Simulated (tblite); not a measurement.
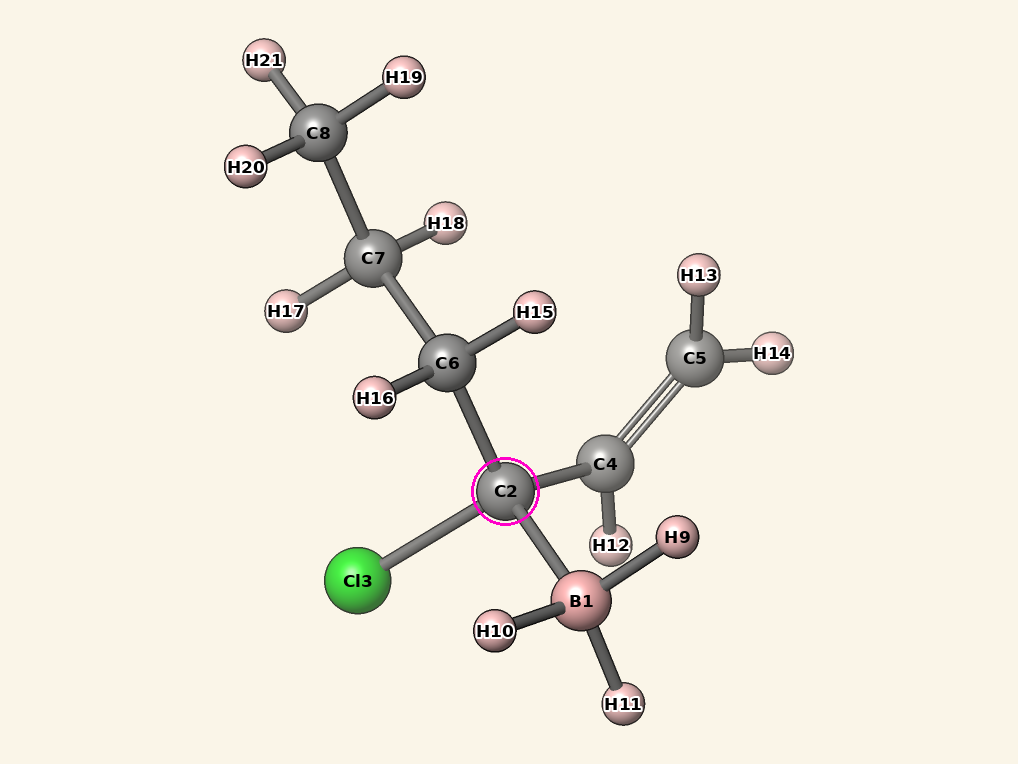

Distant atoms are faded towards the background colour. Circles mark the stereogenic atoms. The species has charge −1 and is a spin singlet. The geometry was computed by an optimisation with GFN2-xTB. A GFN2-xTB frequency run at this geometry shows a minimum.

Give the R/S and E/Z labels.

C2: R (priorities Cl3 > C4 > C6 > B1).

Write the isomeric SMILES.

[BH3-][C@](Cl)(C=C)CCC

Run time: the GFN2-xTB harmonic vibrations run behind this (21 atoms in its input) took 1.5 s of wall time on one thread of Arm Neoverse N1, with a peak memory of 0.18 GiB. The host was shared, so the time is rough.
